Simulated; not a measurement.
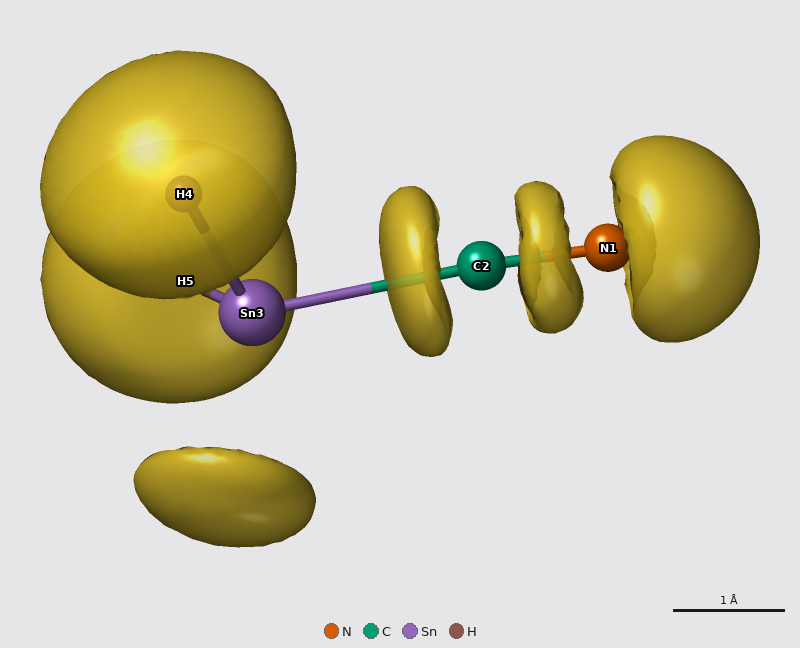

The picture shows: CH₂NSn (SMILES N#[C][SnH2]) (doublet). Isosurface of the ELF at 0.8 (yellow), seen from one side. Core shells and regions of very low density are left out.

Core potentials replace the inner electrons of Sn.

Method: UKS PBE0/def2-SVP.

```
atom    x (Å)    y (Å)    z (Å)
   N   0.8358  -1.5400   1.6787
   C   0.5112  -0.8587   0.7951
  Sn   0.0108   0.3332  -0.8969
   H  -1.6567   0.0402  -1.1873
   H   0.3488   1.9517  -0.4309
```

Q: Where are the electrons localised?

A: The surface consists of one region between bonded C–N atoms (shared pairs), two regions around hydrogen nuclei, one lobe of the valence shell of C pointing towards Sn (polar bonds), one lobe on N, pointing away from the bonds (non-bonding electrons) and one lobe on Sn, pointing away from the bonds (non-bonding electrons).

Values along some short contacts:
C–N (1.16 Å): the ELF peaks at about 0.85 between the atoms (a short, multiple covalent bond). C–Sn (2.13 Å): the ELF peaks at about 0.95 in the valence shell of C, 0.7 Å from its nucleus, and drops to about 0.15 between the two atoms.

The PBE0/def2-SVP relaxation behind this (5 atoms in its input) took 21 s on one thread (processor not recorded). The command was `dft run input.yaml --threads 1 --pin off --max-ram 2048MiB --backend cpu --events-out ev --progress --plain --runs-dir out`. The program was a development build.
